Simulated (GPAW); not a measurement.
## LiMg (P-6m2): the Li K absorption edge

What does one-electron theory with a core hole give for the Li K edge of LiMg (P-6m2)?

Main program and level: GPAW 26.7.0; X-ray absorption from dipole matrix elements to empty bands, plane-wave PAW LDA.

**1. The starting structure**

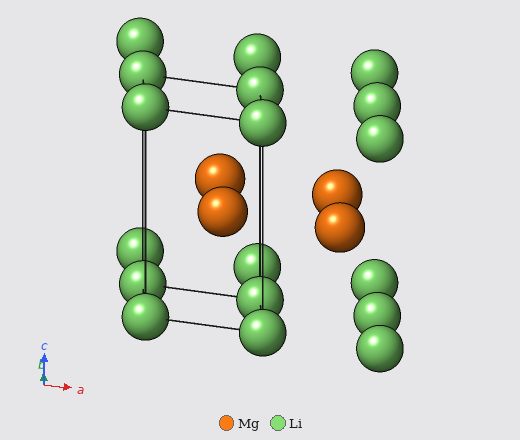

The starting structure, seen from a free direction (magnesium orange, lithium green). 2×2×1 cells are drawn. Bonds to atoms that aren't drawn are left out. Some periodic images of atoms are drawn too.

Coordinates:

```cif
data_structure
_symmetry_space_group_name_H-M 'P 1'
_symmetry_Int_Tables_number 1
_cell_length_a 3.1085
_cell_length_b 3.1085
_cell_length_c 5.0255
_cell_angle_alpha 90.000
_cell_angle_beta 90.000
_cell_angle_gamma 120.000
_cell_volume 42.05
loop_
_atom_site_label
_atom_site_type_symbol
_atom_site_fract_x
_atom_site_fract_y
_atom_site_fract_z
_atom_site_occupancy
Mg1 Mg 0.66667 0.33333 0.50000 1
Li2 Li 0.00000 0.00000 0.00000 1
```

**2. The field without a hole**

A plain self-consistent run shows whether there is a gap, which decides the set-up of the core-hole run.

scf.py

```python
import numpy as np
from ase import Atoms
from ase.parallel import parprint, paropen
from gpaw import GPAW, PW, FermiDirac, Mixer, MixerDif, setup_paths
from gpaw.test import gen
setup_paths.insert(0, '.')
gen('Li', name='nch1s', xcname='LDA', corehole=(1, 0, 0), write_xml=True)
from gpaw.mpi import world
world.barrier()

atoms = Atoms('MgLi',
    cell=[[3.10849752, 0, 0],
     [-1.55424876, 2.69203782, 0],
     [0, 0, 5.02546768]],
    scaled_positions=[[0.66666667, 0.33333333, 0.5],
     [0, 0, 0]],
    pbc=True)
atoms.calc = calc = GPAW(legacy_gpaw=True, mode=PW(500), xc='LDA', setups={1: 'nch1s'},
    kpts={'size': (9, 9, 5), 'gamma': True}, occupations=FermiDirac(0.05),
    charge=0, mixer=Mixer(0.1, 5, 50), maxiter=150,
    convergence={'density': 0.0001}, txt='scf.txt')
energy = atoms.get_potential_energy() + calc.get_reference_energy()
ef = calc.get_fermi_level()
out = dict(energy=energy, fermi=ef, forces=atoms.get_forces().tolist())
parprint(f'all-electron energy {energy:.4f} eV, Fermi level {ef:.4f} eV')
ev = np.array([[calc.get_eigenvalues(k, s) for k in range(len(calc.get_ibz_k_points()))] for s in range(calc.get_number_of_spins())])
out['homo'], out['lumo'], out['counts'] = ev[ev < ef].max(), ev[ev > ef].min(), sorted(set((ev < ef).sum((0, 2)).tolist()))
out['filled'] = (ev[:, 0] < ef).sum(1).tolist()
import json
with paropen('out.json', 'w') as f:
    json.dump(out, f)
```

Command:

```bash
$ OMP_NUM_THREADS=1 mpirun -n 4 gpaw python scf.py
```

Numbers of over 12 decimals in the logs are rounded to 6 here.

Log:

```text
Input parameters:
  convergence: {density: 0.0001}
  kpts: {gamma: True,
         size: (9, 9, 5)}
  maxiter: 150
  mixer: {backend: pulay,
          beta: 0.1,
          method: separate,
          nmaxold: 5,
          weight: 50}
  mode: {ecut: 500.0,
         name: pw}
  occupations: {fixmagmom: False,
                name: fermi-dirac,
                width: 0.05}
  setups: {1: nch1s}

Initialize ...

[... PAW data sets ...]

Reference energy: -5626.838821  # eV

Spin-paired calculation

[... convergence settings ...]
Symmetries present (total): 12
  [... symmetry matrices ...]

405 k-points: 9 x 9 x 5 Monkhorst-Pack grid
36 k-points in the irreducible part of the Brillouin zone
       k-points in crystal coordinates                weights
   0:     0.00000000    0.00000000    0.00000000          1/405
   1:     0.00000000    0.00000000    0.20000000          2/405
   2:     0.00000000    0.00000000    0.40000000          2/405
   3:     0.11111111    0.00000000    0.00000000          6/405
   4:     0.11111111    0.00000000    0.20000000         12/405
   5:     0.11111111    0.00000000    0.40000000         12/405
   6:     0.22222222   -0.11111111    0.00000000          6/405
   7:     0.22222222   -0.11111111    0.20000000         12/405
   8:     0.22222222   -0.11111111    0.40000000         12/405
   9:     0.22222222    0.00000000    0.00000000          6/405
          ...
  35:     0.44444444    0.44444444    0.40000000         12/405

Wave functions: Plane wave expansion
  Cutoff energy: 500.000 eV
  Number of coefficients (min, max): 1050, 1092
  Pulay-stress correction: 0.000000 eV/Ang^3 (de/decut=0.000000)
  Using FFTW library
  Wavefunction extrapolation:
    Improved wavefunction reuse through dual PAW basis

Occupation numbers: Fermi-Dirac:
  width: 0.0500  # eV

Eigensolver
   Davidson(niter=2)

Densities:
  Coarse grid: 18*18*27 grid
  Fine grid: 36*36*54 grid
  Total Charge: 0.000000

Density mixing:
  Method: separate
  Backend: pulay
  Linear mixing parameter: 0.1
  old densities: 5
  Width of damping distribution: 1.1
  Damping of long wavelength oscillations: 50

[... Hamiltonian set-up ...]
Number of atoms: 2
Number of atomic orbitals: 12
Number of bands in calculation: 11
Number of valence electrons: 11
Bands to converge: occupied

... initialized

Initializing position-dependent things.

Density initialized from atomic densities
Creating initial wave functions:
  11 bands from LCAO basis set

            Mg

       Li

Atomic positions and initial magnetic moments

Positions:
   0 Mg     1.554249    0.897346    2.512734    ( 0.0000,  0.0000,  0.0000)
   1 Li     0.000000    0.000000    0.000000    ( 0.0000,  0.0000,  0.0000)

Unit cell:
           periodic     x           y           z      points  spacing
  1. axis:    yes    3.108498    0.000000    0.000000    18     0.1496
  2. axis:    yes   -1.554249    2.692038    0.000000    18     0.1496
  3. axis:    yes    0.000000    0.000000    5.025468    27     0.1861

  Lengths:   3.108498   3.108498   5.025468
  Angles:   90.000000  90.000000 120.000000

Effective grid spacing dv^(1/3) = 0.1688

iter:   1    -4.163330
iter:   2    -4.107390   -0.85  -1.27
iter:   3    -4.019666   -1.46  -1.38
iter:   4    -4.021945   -2.12  -1.72
iter:   5    -4.015601   -3.00  -1.82
iter:   6    -4.015385   -4.25  -2.60
iter:   7    -4.015150c  -4.74  -2.80
iter:   8    -4.015137c  -6.08  -3.46
iter:   9    -4.015136c  -6.52  -3.76
iter:  10    -4.015136c  -7.78c -4.46c

Converged after 10 iterations.

Dipole moment: (1.617888, -0.934088, -0.000000) |e|*Ang

Energy contributions relative to reference atoms: (reference = -5626.838821)

Kinetic:         +0.149396
Potential:       +1.279941
External:        +0.000000
XC:              -5.365163
Entropy (-ST):   -0.007002
Local:           -0.075809
SIC:             +0.000000
--------------------------
Free energy:     -4.018637
Extrapolated:    -4.015136

Showing only first 2 kpts
 Kpt  Band  Eigenvalues  Occupancy
  0     3    -40.84609    2.00000
  0     4     -3.79852    2.00000
  0     5      1.12000    2.00000
  0     6      3.12888    0.00000

  1     3    -40.84607    2.00000
  1     4     -3.66624    2.00000
  1     5      0.14005    2.00000
  1     6      4.58044    0.00000

Fermi level: 1.88882

No gap
No difference between direct/indirect transitions

Forces in eV/Ang:
  0 Mg   -0.00000    0.00000    0.00000
  1 Li    0.00000    0.00000    0.00000
Scalar-relativistic atomic LDA calculation for Li (Lithium, Z=3)
Core hole in 1s state (1s occupation: 2.0)
300 radial gridpoints.
|------------------------------------------------|
|------------------------------------------------|
[... the atom generator's iteration count ...]

Energy contributions:
-------------------------
Kinetic:       +7.239206
XC:            -1.652020
Potential:    -12.922674
-------------------------
Total:         -7.335488

state      eigenvalue         ekin         rmax
-----------------------------------------------
1s^2.0 :    -1.878344     3.502985        0.365
2s^1.0 :    -0.105610     0.233235        3.124
2p^0.0 :    -0.041382     0.137004        3.898
-----------------------------------------------
(units: Bohr and Hartree)

Generating PAW setup
Kinetic energy of the core from tauc = 7.006868
Cutoffs:
rc(s)=2.000
rc(p)=2.000
rc(d)=2.000
rc(vbar)=1.800
rc(comp)=2.000
rc(nct)=2.000

Kinetic energy of the core states: 7.005971
Charge: 0.0
Core electrons: 2.0
Valence electrons: 1.0
Pseudo-core charge: 0.168869
Shape function alpha=2.500
Pseudo-electron charge 1.164086
state    eigenvalue         norm
--------------------------------
2s(1) :    -0.105610     0.995217
*s    :     0.894390
2p(0) :    -0.041382     0.995581
*p    :     0.958618
*d    :     0.000000
--------------------------------

Diagonalizing with gridspacing h=0.050

state   all-electron     PAW
-------------------------------
2s:      -0.105610    -0.105589
2p:      -0.041382    -0.041286
*d:                    0.026692
*f:                    0.061621
-------------------------------
all-electron energy -5630.8540 eV, Fermi level 1.8888 eV
```

Elapsed: 5.1 s, on 4 MPI ranks of Arm Neoverse V1, shared host; peak memory 0.16 GiB.

The mesh shows no gap, so the system is treated as a metal and the core electron is put at the Fermi level (neutral cell).

**3. Spectrum without a core hole, Li atom 2**

This cheap baseline ignores the attraction of the hole: it shows the absorber's empty states as they are in the ground state. The data set with a hole of occupation 0 only carries the core orbital.

The absorber has 6 Mg at 3.09 Å and 6 Li at 3.11 Å (anticuboctahedral, as in hcp, site symmetry -6m2).

xas.py

```python
import numpy as np
from ase import Atoms
from ase.parallel import parprint, paropen
from gpaw import GPAW, PW, FermiDirac, Mixer, MixerDif, setup_paths
from gpaw.test import gen
setup_paths.insert(0, '.')
gen('Li', name='nch1s', xcname='LDA', corehole=(1, 0, 0), write_xml=True)
from gpaw.mpi import world
world.barrier()

atoms = Atoms('MgLi',
    cell=[[3.10849752, 0, 0],
     [-1.55424876, 2.69203782, 0],
     [0, 0, 5.02546768]],
    scaled_positions=[[0.66666667, 0.33333333, 0.5],
     [0, 0, 0]],
    pbc=True)
atoms.calc = calc = GPAW(legacy_gpaw=True, mode=PW(500), xc='LDA', setups={1: 'nch1s'},
    kpts={'size': (13, 13, 7), 'gamma': True}, occupations=FermiDirac(0.1),
    charge=0, mixer=Mixer(0.1, 5, 50), maxiter=150,
    convergence={'density': 0.0001}, txt='scf.txt')
energy = atoms.get_potential_energy() + calc.get_reference_energy()
ef = calc.get_fermi_level()
out = dict(energy=energy, fermi=ef, forces=atoms.get_forces().tolist())
parprint(f'all-electron energy {energy:.4f} eV, Fermi level {ef:.4f} eV')
ev = np.array([[calc.get_eigenvalues(k, s) for k in range(len(calc.get_ibz_k_points()))] for s in range(calc.get_number_of_spins())])
out['homo'], out['lumo'], out['counts'] = ev[ev < ef].max(), ev[ev > ef].min(), sorted(set((ev < ef).sum((0, 2)).tolist()))
out['filled'] = (ev[:, 0] < ef).sum(1).tolist()

from ase.units import Ha
from gpaw.xas import dipole_matrix_elements
nb = int(calc.get_number_of_electrons() / 2) + 28
top = nb
nscf = calc.fixed_density(kpts={'size': (7, 7, 4), 'gamma': True},
    convergence={'eigenstates': 1.0}, txt='nscf.txt')
nscf.diagonalize_full_hamiltonian(nbands=nb)
cell = atoms.cell.array
ops = [cell.T @ U.T @ np.linalg.inv(cell.T) for U in nscf.wfs.kd.symmetry.op_scc]
E = np.arange(-25, 34, 0.1)
fwhm = np.interp(E, [4, 25], [0.9, 3.5])
Y, X, zero, highest = 0, 0, 1e9, 1e9
for spin in range(nscf.get_number_of_spins()):
    wfs = nscf.wfs
    A = dipole_matrix_elements(wfs.setups[1])
    eps = np.zeros((wfs.kd.nibzkpts, nb))
    d = np.zeros((3, A.shape[1], wfs.kd.nibzkpts, nb), complex)
    for kpt in wfs.kpt_u:
        if kpt.s == spin and 1 in kpt.P_ani:
            eps[kpt.k] = kpt.eps_n * Ha
            d[:, :, kpt.k] = (kpt.weight * wfs.nspins / 2) ** 0.5 * np.inner(A, kpt.P_ani[1])
    world.sum(eps)
    world.sum(d)
    T = np.einsum('amkn,bmkn->abkn', d, d.conj()).real
    T = sum(np.einsum('ai,ijkn,bj->abkn', R, T, R) for R in ops) / len(ops)
    empty = eps > ef
    zero, highest = min(zero, eps[empty].min()), min(highest, eps[:, top - 1].min())
    lines = [(eps, T, empty)] if spin == 0 else lines + [(eps, T, empty)]
for eps, T, empty in lines:
    f = np.einsum('aakn->akn', T).reshape(3, -1)
    x = eps.ravel() - zero
    w = np.interp(x, E, fwhm) / 2.35482
    g = np.exp(-0.5 * ((E[:, None] - x) / w) ** 2) / (w * (2 * np.pi) ** 0.5)
    Y = Y + (f * empty.ravel()) @ g.T
    X = X + (f * ~empty.ravel()) @ g.T
out.update(E=E.round(2).tolist(), xas=Y.tolist(), xes=X.tolist(), zero=zero, valid=highest - zero, nk=len(eps), nb=nb)
for i in range(0, len(E), 10):
    parprint(f'{E[i]:7.2f}', *(f'{v:10.3e}' for v in Y[:, i]))
import json
with paropen('out.json', 'w') as f:
    json.dump(out, f)
```

Command:

```bash
$ OMP_NUM_THREADS=1 mpirun -n 4 gpaw python xas.py
```

Log:

```text
Input parameters:
  convergence: {density: 0.0001}
  kpts: {gamma: True,
         size: (13, 13, 7)}
  maxiter: 150
  mixer: {backend: pulay,
          beta: 0.1,
          method: separate,
          nmaxold: 5,
          weight: 50}
  mode: {ecut: 500.0,
         name: pw}
  occupations: {fixmagmom: False,
                name: fermi-dirac,
                width: 0.1}
  setups: {1: nch1s}

Initialize ...

[...]
*p    :     0.958618
*d    :     0.000000
--------------------------------

Diagonalizing with gridspacing h=0.050

state   all-electron     PAW
-------------------------------
2s:      -0.105610    -0.105589
2p:      -0.041382    -0.041286
*d:                    0.026692
*f:                    0.061621
-------------------------------
all-electron energy -5630.8326 eV, Fermi level 1.9249 eV
[...]
32.00  2.282e-03  2.282e-03  2.303e-03
  33.00  2.094e-03  2.094e-03  2.383e-03
[key lines of the parts left out:]
Converged after 10 iterations.
Dipole moment: (1.621616, -0.936241, -0.000000) |e|*Ang
Free energy:     -4.010217
Fermi level: 1.92487
```

The job ended after 27 s (4 MPI ranks; peak memory 0.3 GiB; 1.8 min of CPU time).

The Li K spectrum, Li atom 2, no core hole (energy from the lowest empty level; intensity scaled to a mean of 1 over the first 20 eV; polarised curves are means over the symmetry-equivalent atoms):

```
E (eV)  isotropic  ε ⊥ c  ε ∥ c
  -2.0       0.00   0.00   0.00
  -0.5       0.16   0.17   0.15
   1.0       0.39   0.44   0.29
   2.5       0.44   0.43   0.46
   4.0       0.73   0.68   0.84
   5.5       0.68   0.67   0.70
   7.0       0.94   1.04   0.75
   8.5       1.24   1.36   0.99
  10.0       1.59   1.56   1.66
  11.5       1.47   1.50   1.42
  13.0       1.20   1.26   1.07
  14.5       1.22   1.19   1.27
  16.0       1.08   0.96   1.31
  17.5       1.13   0.94   1.50
  19.0       0.86   0.76   1.06
  20.5       0.60   0.64   0.53
  22.0       0.53   0.62   0.35
  23.5       0.52   0.59   0.38
  25.0       0.55   0.60   0.44
  26.5       0.60   0.66   0.48
  28.0       0.65   0.72   0.53
  29.5       0.65   0.69   0.57
  31.0       0.60   0.62   0.58
```

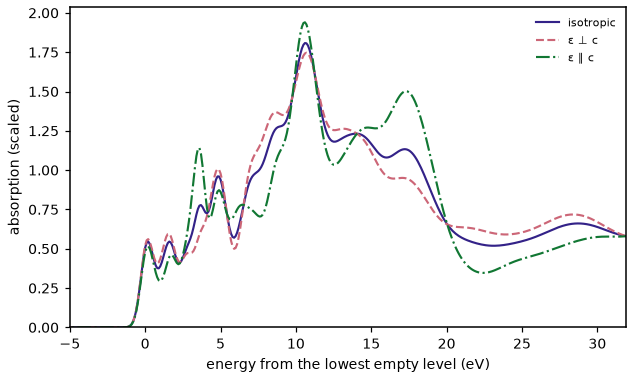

The Li K edge, Li atom 2, no core hole: main maxima at 10.6, 14.0 and 17.2 eV.

Main maxima below 24 eV (height): 0.2 eV (0.55), 3.7 eV (0.78), 4.9 eV (0.96), 10.6 eV (1.81), 14.0 eV (1.23) and 17.2 eV (1.13). A K edge sees empty p states on the absorber.

The same matrix elements for filled bands give the Li K emission of Li atom 2 (ground-state approximation; energy from the lowest empty level, largest value 1):

```
E (eV)  emission
 -24.0      0.00
 -22.5      0.00
 -21.0      0.00
 -19.5      0.00
 -18.0      0.00
 -16.5      0.00
 -15.0      0.00
 -13.5      0.00
 -12.0      0.00
 -10.5      0.00
  -9.0      0.00
  -7.5      0.00
  -6.0      0.01
  -4.5      0.13
  -3.0      0.25
  -1.5      0.57
   0.0      0.19
   1.5      0.00
   3.0      0.00
```

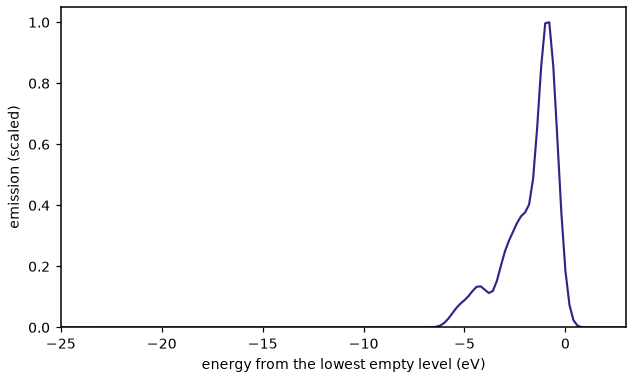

X-ray emission from the filled bands.

Emission maxima: -0.8 eV (1.00).

**4. Supercell without a hole, the energy reference**

The photon energy needs a difference of total energies, so the cell and mesh of the coming hole run are first run without a hole.

scf.py, as its differences from that of step 2:

```diff
@@ -10,11 +10,25 @@
 
-atoms = Atoms('MgLi',
-    cell=[[3.10849752, 0, 0],
-     [-1.55424876, 2.69203782, 0],
-     [0, 0, 5.02546768]],
-    scaled_positions=[[0.66666667, 0.33333333, 0.5],
-     [0, 0, 0]],
+atoms = Atoms('Mg8Li8',
+    cell=[[-4.66274628, -2.69203782, -5.02546768],
+     [4.66274628, 2.69203782, -5.02546768],
+     [3.10849752, -5.38407564, 5.02546768]],
+    scaled_positions=[[0.58333333, 0.91666667, 0],
+     [0.83333333, 0.16666667, 0.5],
+     [0.08333333, 0.41666667, 0],
+     [0.33333333, 0.66666667, 0.5],
+     [0.70833333, 0.54166667, 0.75],
+     [0.95833333, 0.79166667, 0.25],
+     [0.20833333, 0.04166667, 0.75],
+     [0.45833333, 0.29166667, 0.25],
+     [0, 0, 0],
+     [0.25, 0.25, 0.5],
+     [0.5, 0.5, 0],
+     [0.75, 0.75, 0.5],
+     [0.125, 0.625, 0.75],
+     [0.375, 0.875, 0.25],
+     [0.625, 0.125, 0.75],
+     [0.875, 0.375, 0.25]],
     pbc=True)
-atoms.calc = calc = GPAW(legacy_gpaw=True, mode=PW(500), xc='LDA', setups={1: 'nch1s'},
-    kpts={'size': (9, 9, 5), 'gamma': True}, occupations=FermiDirac(0.05),
+atoms.calc = calc = GPAW(legacy_gpaw=True, mode=PW(500), xc='LDA', setups={8: 'nch1s'},
+    kpts={'size': (3, 3, 3), 'gamma': True}, occupations=FermiDirac(0.1),
     charge=0, mixer=Mixer(0.1, 5, 50), maxiter=150,
```

Command:

```bash
$ OMP_NUM_THREADS=1 mpirun -n 4 gpaw python scf.py
```

Log:

```text
Input parameters:
  convergence: {density: 0.0001}
  kpts: {gamma: True,
         size: (3, 3, 3)}
  maxiter: 150
  mixer: {backend: pulay,
          beta: 0.1,
          method: separate,
          nmaxold: 5,
          weight: 50}
  mode: {ecut: 500.0,
         name: pw}
  occupations: {fixmagmom: False,
                name: fermi-dirac,
                width: 0.1}
  setups: {8: nch1s}

Initialize ...

[...]
warnings.warn(
<dir> UserWarning: Using symmetrized grid: (42,42,42).

  warnings.warn('Using symmetrized grid: ({},{},{}).\n'.format(*N_c))
<dir> UserWarning: Using symmetrized grid: (42,42,42).

  warnings.warn('Using symmetrized grid: ({},{},{}).\n'.format(*N_c))
<dir> UserWarning: Using symmetrized grid: (42,42,42).

  warnings.warn('Using symmetrized grid: ({},{},{}).\n'.format(*N_c))
all-electron energy -45046.6791 eV, Fermi level 1.9498 eV
[key lines of the parts left out:]
Converged after 15 iterations.
Dipole moment: (-1.458623, -0.842137, -0.000000) |e|*Ang
Free energy:    -32.081012
Fermi level: 1.94984
```

Wall time 34 s (4 MPI ranks); peak memory 0.36 GiB; 2.3 min of CPU time.

Reference energy: -45046.679 eV with the cores included.

[end of part 1 of 3]

[Banner, clock and machine lines of the logs are left out without a mark of their own.]

[Logs are printed without paths, hosts, clocks, repeated set-up lines and the standing remarks that a program may print on its own settings, such as how far it seeks lower states.]

[Hosts, paths, dates, database ids (printed as entryN), source tags and the programs' standing remarks are cut or masked in the printed files.]

[Lists of maxima count a maximum above −3 eV only where it reaches 4 % of the highest in the window and stands out from its surroundings by 2 % of it (1.5 % where it reaches 55 %); shoulders and weaker maxima are passed over, and of the rest the first, up to two pre-edge ones and the few strongest are named.]
